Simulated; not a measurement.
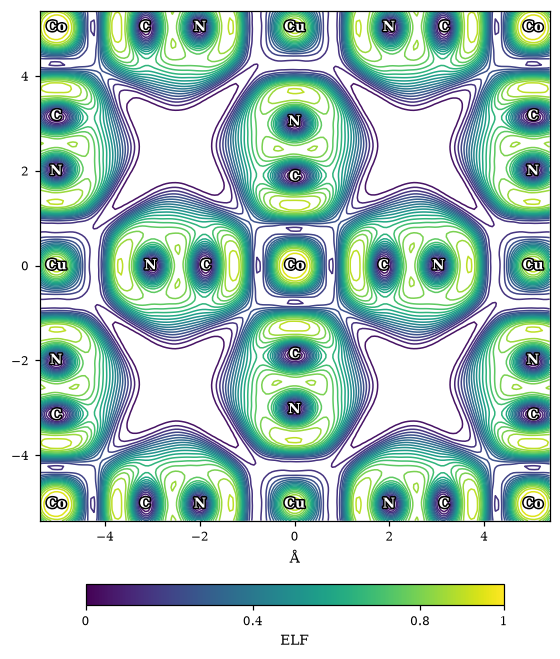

The picture shows: CoCuC6N6. ELF on the (100) plane of the conventional cell.

Space group Fm-3m; a structure generated by program, which may or may not match a known phase; spin-polarised.

The calculation used DFT PBE, scalar-relativistic, plane waves, PAW.

In a PAW calculation such maps are meaningful between the atoms, not at the nuclei.

Input

```
crystal:
  lattice:
    - [0.0, 5.0297771717, 5.0297771717]
    - [5.0297771717, 0.0, 5.0297771717]
    - [5.0297771717, 5.0297771717, 0.0]
  atoms:
    - { symbol: Co, position: [0.0, 0.0, 0.0] }
    - { symbol: Cu, position: [0.5, 0.5, 0.5], spin: 1.17 }
    - { symbol: C, position: [0.8137512464, 0.1862487536, 0.1862487536] }
    - { symbol: C, position: [0.1862487536, 0.8137512464, 0.1862487536] }
    - { symbol: C, position: [0.1862487536, 0.1862487536, 0.8137512464] }
    - { symbol: C, position: [0.1862487536, 0.8137512464, 0.8137512464] }
    - { symbol: C, position: [0.8137512464, 0.1862487536, 0.8137512464] }
    - { symbol: C, position: [0.8137512464, 0.8137512464, 0.1862487536] }
    - { symbol: "N", position: [0.6981830734, 0.3018169266, 0.3018169266] }
    - { symbol: "N", position: [0.3018169266, 0.6981830734, 0.3018169266] }
    - { symbol: "N", position: [0.3018169266, 0.3018169266, 0.6981830734] }
    - { symbol: "N", position: [0.3018169266, 0.6981830734, 0.6981830734] }
    - { symbol: "N", position: [0.6981830734, 0.3018169266, 0.6981830734] }
    - { symbol: "N", position: [0.6981830734, 0.6981830734, 0.3018169266] }
basis:
  ecutwfc: 420
kpoints:
  mp_grid: { grid: [6, 6, 6] }
  band_path:
    path:
      - [[0.0, 0.0, 0.0], [0.5, 0.0, 0.5], [0.625, 0.25, 0.625]]
      - [[0.375, 0.375, 0.75], [0.0, 0.0, 0.0], [0.5, 0.5, 0.5], [0.5, 0.25, 0.75], [0.5, 0.0, 0.5]]
    npoints: 10
hamiltonian:
  xc: pbe
scf:
  occupations: { method: gaussian, width: 0.02 }
  n_extra_bands: 35
output:
  forces: true
  stress: true
  eigenvalues: true
  populations: true
  dos: { projected: true, de: 0.02, nscf_kmesh: { grid: [9, 9, 9] } }
  bader: false
  write_density: true
  write_potential: true
  elf: true
  volumetric_format: npy
magnetization:
  spin_polarized: true
checkpoint:
  read: start.run
  write: ck
  compress: false
  write_wavefunctions: false
  write_every: 100000
```

Run with:

```sh
dft run input.yaml --threads 1 --pin off --max-ram 2560MiB --backend cpu --events-out ev --progress --plain --runs-dir out
```

Below, planes, directions and counts refer to the conventional cell (a = 10.06 Å, b = 10.06 Å, c = 10.06 Å, α = 90.00°, β = 90.00°, γ = 90.00°).

**Read the bonding off the picture.**

Atoms in the plane: Co, Cu, C and N. C–N (1.16 Å): the ELF peaks at about 0.85 between the atoms (inside overlapping PAW spheres, so only a guide) (a short, multiple covalent bond). Co–C (1.87 Å): the ELF peaks at about 0.90 in the valence shell of C, 0.6 Å from its nucleus, and is about 0.35 at the midpoint. Cu–N (1.99 Å): the ELF peaks at about 0.90 in the valence shell of N, 0.7 Å from its nucleus, and is about 0.30 at the midpoint. The features right at Co and Cu lie inside the PAW spheres, where the map follows smoothed inner orbitals and isn't to be read closely.

Time and hardware: the run behind this (14 atoms in its input, 2 SCF iterations) took 1.7 min of wall time on one thread of Intel Xeon Platinum 8488C (Sapphire Rapids), with a peak memory of 1.4 GiB. The host was shared, and the program was a development build.
